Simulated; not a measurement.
## Frequency calculation of CH$_{2}$NOSn

The run: frequency calculation of CH$_{2}$NOSn, multiplicity 2, SMILES O=C=[N][SnH2]. Method and program: HF/STO-3G, UHF.

The geometry was optimised with HF/STO-3G.

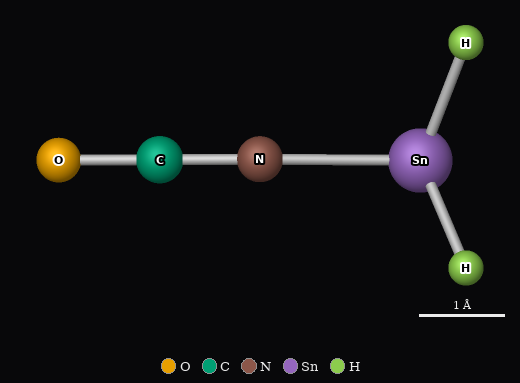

Figure 1. The structure as given in the input (ball-and-stick view, seen at a tilt). Sticks mark near contacts.

Input:
```yaml
basis:
  gaussian:
    orbitals: STO-3G
crystal:
  periodic: [false, false, false]
  atoms:
    - {symbol: O, position_ang: [1.781997, -2.000706, 1.220500]}
    - {symbol: C, position_ang: [1.024878, -1.223518, 0.708246]}
    - {symbol: "N", position_ang: [0.285577, -0.436509, 0.203476]}
    - {symbol: Sn, position_ang: [-1.083843, 0.583186, -0.660531]}
    - {symbol: H, position_ang: [-0.379431, 1.314893, -1.942468]}
    - {symbol: H, position_ang: [-1.587078, 1.698755, 0.424476]}
magnetization:
  spin_polarized: true
  initial_magnetization: 1
phonons:
  temperatures: {t_min: 298.15, t_max: 298.15, t_step: 1}
hamiltonian:
  xc: hf
```

Run as:
```bash
dft run in.yaml --threads 1 --pin off --max-ram 3480MiB --events-out events.jsonl --progress --plain --runs-dir runs
```

The program's output:
```
Functional definition: HF
  name "HF"
  exchange = exact_x
  correlation = 0
645 factors; integrals over basis functions are off by at most 7.8e-6 eV
mean field evaluation 1: about -166787.4050 eV, gradient 2.2e1 eV
mean field evaluation 2: about -166787.4496 eV, gradient 2.2e1 eV
mean field evaluation 4: about -166790.0696 eV, gradient 2.3e0 eV
mean field evaluation 8: about -166790.1237 eV, gradient 8.7e-3 eV
mean field -166790.12198931 eV, -6129.4239287019 hartree, gradient 4.6e-5 eV, S^2 0.760881; 0 other end points of the search recorded, 0 dependent functions left out
the calculation of the forces begins
reference -166790.12198931 eV, -6129.4239287019 hartree; 37, 36 occupied and 7, 8 virtual orbitals, 645 factors
these checks for a lower state are left out or cut short: stability, starts, cluster_reference, orbital_swaps, neighbouring_geometries, increment
645 factors; integrals over basis functions are off by at most 7.8e-6 eV
mean field evaluation 16: about -166790.1219 eV, gradient 2.8e-4 eV
mean field -166790.12185654 eV, -6129.4239238228 hartree, gradient 2.3e-6 eV, S^2 0.760974; 0 other end points of the search recorded, 0 dependent functions left out
[... from here on the field's lines of each further geometry are left out, up to the last ...]
the calculation of the forces begins
reference -166790.12196038 eV, -6129.4239276389 hartree; 37, 36 occupied and 7, 8 virtual orbitals, 645 factors
these checks for a lower state are left out or cut short: stability, starts, cluster_reference, orbital_swaps, neighbouring_geometries, increment
645 factors; integrals over basis functions are off by at most 7.8e-6 eV
mean field -166790.12196032 eV, -6129.4239276364 hartree, gradient 2.2e-6 eV, S^2 0.760890; 0 other end points of the search recorded, 0 dependent functions left out
the calculation of the forces begins
reference -166790.12196032 eV, -6129.4239276364 hartree; 37, 36 occupied and 7, 8 virtual orbitals, 645 factors
Total energy: -166790.12198931 eV, -6129.4239287019 hartree
Atom 0 at     1.781997    -2.000706     1.220500 Å, force     0.000746    -0.000813     0.000560 eV/Å
Atom 1 at     1.024878    -1.223518     0.708246 Å, force    -0.000797     0.000906    -0.000633 eV/Å
Atom 2 at     0.285577    -0.436509     0.203476 Å, force     0.000140    -0.000176     0.000221 eV/Å
Atom 3 at    -1.083843     0.583186    -0.660531 Å, force    -0.000150    -0.000053    -0.000026 eV/Å
Atom 4 at    -0.379431     1.314893    -1.942468 Å, force     0.000011     0.000135    -0.000131 eV/Å
Atom 5 at    -1.587078     1.698755     0.424476 Å, force     0.000050     0.000001     0.000009 eV/Å
Dipole moment:    -0.671742     0.293510    -0.390282 e Å
Vibrations: 85.37 104.38 433.41 587.41 593.63 672.78 738.10 904.68 1548.36 2240.63 2263.89 2670.77 cm⁻¹, zero-point energy 0.796191 eV
```

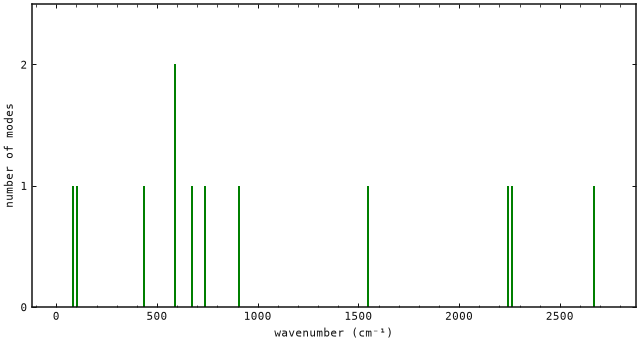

Figure 2. Harmonic vibrational wavenumbers from the force constants; neighbouring modes closer than 12 cm⁻¹ are counted in one stick. 12 modes from 85 to 2671 cm⁻¹, none imaginary.

Summary:

| quantity | value |
| --- | --- |
| outcome | converged |
| total energy | −6129.423929 hartree |
| basis functions | 44 |
| largest force | 0.001 eV/Å |
| ⟨S²⟩ | 0.761 |
| zero-point energy | 0.029259 hartree |
| dipole moment | 3.99 D |
| wavenumbers, lowest and highest | 85 and 2671 cm⁻¹ |
| hardware | 1 thread of AMD EPYC (Zen 5), 16 GiB of memory available, shared host |
| wall time | 24 s |
| peak memory | 0.15 GiB |
